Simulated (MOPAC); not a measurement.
**PM6-D3 run of C3H7N (SMILES C1CNC1)**

Aim: the vertical ionisation energy of C3H7N at PM6-D3, from 2 runs. 

Program for the calculation: MOPAC 23.2.5.

2 further runs of the same task are left out: 2 set aside as unsound or not needed.

## Step 1: Starting point

C3H7N has 11 atoms, charge 0, and is taken as a singlet. SMILES: `C1CNC1`. Geometry: optimised at PM6-D3.

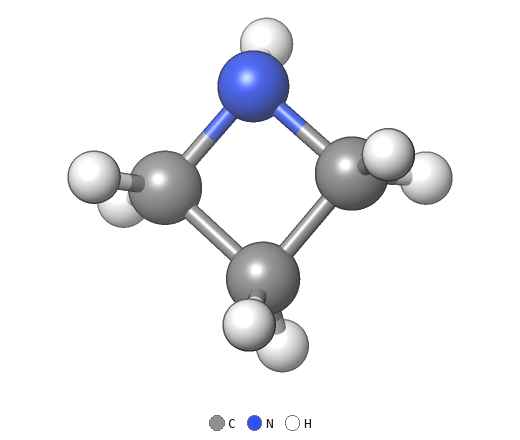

Viewed from a chosen angle; carbon grey, nitrogen blue, hydrogen white.

## Step 2: The harmonic vibrations at PM6-D3

Contents of job.mop:

```
PM6-D3 FORCE THERMO AUX(PRECISION=6) T=10M THREADS=1
PM6-D3 frequencies

C     -0.661437 +1     0.551310 +1    -0.447221 +1
C     -0.649341 +1    -0.409401 +1     0.767347 +1
N      0.760789 +1    -0.850162 +1     0.430471 +1
C      0.792808 +1     0.108418 +1    -0.742701 +1
H     -1.387231 +1     0.297649 +1    -1.227332 +1
H     -0.785082 +1     1.610275 +1    -0.202174 +1
H     -0.787588 +1     0.069261 +1     1.745210 +1
H     -1.343153 +1    -1.263219 +1     0.692069 +1
H      1.431821 +1    -0.601806 +1     1.156508 +1
H      1.544593 +1     0.906639 +1    -0.696764 +1
H      0.927227 +1    -0.448022 +1    -1.685222 +1
```

Launch:

```sh
$ mopac job.mop
```

job.out:

```text
MOPAC v23.2.5
PM6-D3 CALCULATION RESULTS
[...]
           Empirical Formula: C3 H7 N  =    11 atoms
      MOLECULAR POINT GROUP   :   Cs
[...]
 DIPOLE           X         Y         Z       TOTAL
 POINT-CHG.    -0.792    -0.777     0.506     1.220
 HYBRID        -0.213    -0.231     1.008     1.056
 SUM           -1.005    -1.008     1.514     2.079
          GRADIENT NORM =   0.00728
[...]
          ZERO POINT ENERGY      57.727 KCAL/MOL
[...]
 FREQUENCY           192.09         C  2 -- N  3         +11.9% (246.7%)      0.0%
[...]
 FREQUENCY           715.30         C  1 -- N  3         +13.8% (106.5%)    100.0%
[...]
 FREQUENCY          2745.61         C  4 -- H 11         +24.8% ( 49.3%)     96.4%
[...]
 FREQUENCY          2747.98         C  4 -- H 11         +24.7% ( 49.2%)     96.3%
[...]
 FREQUENCY          2768.16         C  1 -- H  5         +49.2% ( 69.5%)     96.4%
[...]
 FREQUENCY          2803.22         N  3 -- H  9         +96.9% ( 99.4%)     99.6%
[...]
   TEMP. (K)   PARTITION FUNCTION   H.O.F.    ENTHALPY  HEAT CAPACITY ENTROPY
                                   KCAL/MOL   CAL/MOLE    CAL/K/MOL  CAL/K/MOL
 298.00  VIB.     0.1901D+01                   731.9958     7.7514     3.7334
         ROT.     0.3077D+05                   888.2803     2.9808    23.5169
         INT.     0.5850D+05                  1620.2761    10.7322    27.2503
         TRA.     0.4171D+27                  1480.4672     4.9680    38.0452
         TOT.                       11.403    3100.7433    15.7002    65.2955
 200.00  VIB.     0.1358D+01                   225.2744     3.0172     1.7341
         ROT.     0.1692D+05                   596.1613     2.9808    22.3282
[...]
           FORCE CONSTANT IN CARTESIAN COORDINATES (Millidynes/A)
    ATOM   CHEMICAL       X               Y               Z
   NUMBER   SYMBOL  FORCE CONSTANT  FORCE CONSTANT  FORCE CONSTANT
      1       C        7.008732        6.911394        6.600008
      2       C        7.097973        7.203566        6.545530
      3       N        7.103408        7.004161        4.760777
      4       C        7.109982        7.183050        6.554036
      5       H        1.323820        1.220435        2.937926
      6       H        1.336513        1.349741        2.790051
      7       H        1.327675        1.444285        2.695966
      8       H        1.311260        1.191644        2.967627
      9       H        1.538542        1.433535        2.917591
     10       H        1.337350        1.314068        2.816508
[...]
 * JOB ENDED NORMALLY *
[...]
```

Wall time 0.14 s (1 thread of Arm Neoverse N1, shared host).

## Step 3: The doublet cation: the energy at PM6-D3

Contents of calc.mop:

```
PM6-D3 UHF CHARGE=1 DISP DOUBLET 1SCF AUX(PRECISION=6) T=10M THREADS=1
PM6-D3 energy

C     -0.661437 +1     0.551310 +1    -0.447221 +1
C     -0.649341 +1    -0.409401 +1     0.767347 +1
N      0.760789 +1    -0.850162 +1     0.430471 +1
C      0.792808 +1     0.108418 +1    -0.742701 +1
H     -1.387231 +1     0.297649 +1    -1.227332 +1
H     -0.785082 +1     1.610275 +1    -0.202174 +1
H     -0.787588 +1     0.069261 +1     1.745210 +1
H     -1.343153 +1    -1.263219 +1     0.692069 +1
H      1.431821 +1    -0.601806 +1     1.156508 +1
H      1.544593 +1     0.906639 +1    -0.696764 +1
H      0.927227 +1    -0.448022 +1    -1.685222 +1
```

Launch:

```sh
$ mopac calc.mop
```

calc.out:

```text
MOPAC v23.2.5
PM6-D3 CALCULATION RESULTS
[...]
           Empirical Formula: C3 H7 N  =    11 atoms
      MOLECULAR POINT GROUP   :   Cs
[...]
     SCF FIELD WAS ACHIEVED
[...]
                              SUM =        212.25391 KCAL/MOL = FINAL HEAT OF FORMATION
          TOTAL ENERGY            =       -632.95933 EV
          ELECTRONIC ENERGY       =      -2326.06891 EV
          CORE-CORE REPULSION     =       1693.10959 EV
          COSMO AREA              =        100.40 SQUARE ANGSTROMS
          COSMO VOLUME            =         84.50 CUBIC ANGSTROMS
          IONIZATION POTENTIAL    =         17.371005 EV
          ALPHA SOMO LUMO (EV)    =        -17.371 -4.580
          BETA  SOMO LUMO (EV)    =        -17.788 -8.239
          NO. OF ALPHA ELECTRONS  =         12
          NO. OF BETA  ELECTRONS  =         11
          MOLECULAR WEIGHT        =         57.0950         POINT GROUP:  Cs
[...]
                             CARTESIAN COORDINATES
   1    C       -0.661437000     0.551310000    -0.447221000
   2    C       -0.649341000    -0.409401000     0.767347000
   3    N        0.760789000    -0.850162000     0.430471000
   4    C        0.792808000     0.108418000    -0.742701000
   5    H       -1.387231000     0.297649000    -1.227332000
   6    H       -0.785082000     1.610275000    -0.202174000
   7    H       -0.787588000     0.069261000     1.745210000
   8    H       -1.343153000    -1.263219000     0.692069000
   9    H        1.431821000    -0.601806000     1.156508000
  10    H        1.544593000     0.906639000    -0.696764000
  11    H        0.927227000    -0.448022000    -1.685222000
           Empirical Formula: C3 H7 N  =    11 atoms
[...]
              NET ATOMIC CHARGES AND DIPOLE CONTRIBUTIONS
  ATOM NO.   TYPE          CHARGE      No. of ELECS.   s-Pop       p-Pop
    1          C          -0.251660        4.2517     1.10696     3.14470
    2          C          -0.221468        4.2215     1.13089     3.09058
    3          N           0.141107        4.8589     1.53101     3.32788
    4          C          -0.221466        4.2215     1.13089     3.09058
    5          H           0.199546        0.8005     0.80045
    6          H           0.201063        0.7989     0.79894
    7          H           0.217440        0.7826     0.78256
    8          H           0.226259        0.7737     0.77374
    9          H           0.265485        0.7345     0.73452
   10          H           0.217436        0.7826     0.78256
   11          H           0.226260        0.7737     0.77374
 DIPOLE           X         Y         Z       TOTAL
 POINT-CHG.     0.900     0.010     0.863     1.247
 HYBRID         0.471    -0.285     0.352     0.654
 SUM            1.371    -0.275     1.215     1.853
[...]
                    (S**2)  =    0.763023
[...]
 * JOB ENDED NORMALLY *
[...]
```

It took 0.04 s on 1 thread of Arm Neoverse N1, shared host.

## Step 4: What came out

Level: PM6-D3.

| quantity | value |
| --- | --- |
| run 2, PM6-D3: heat of formation | 11.4 kcal/mol |
| run 2, PM6-D3: lowest harmonic wavenumber | 192 cm⁻¹ |
| run 2, PM6-D3: highest harmonic wavenumber | 2803 cm⁻¹ |
| run 2, PM6-D3: zero-point energy | 241.5 kJ/mol |
| doublet cation: total energy | -23.26083 Eh |
| doublet cation: HOMO energy (over α and β) | -17.37 eV |
| doublet cation: LUMO energy (over α and β) | -8.24 eV |
| doublet cation: dispersion energy | -6.61 kJ/mol |
| doublet cation: heat of formation | 212.3 kcal/mol |
| doublet cation: ⟨S²⟩ | 0.763 |
| vertical ionisation energy (to the doublet cation) | 8.710 eV |

The vertical ionisation energy comes to 8.71 eV (201 kcal/mol). All 27 modes (run 2, PM6-D3) are real, so the shape is a minimum at this level.
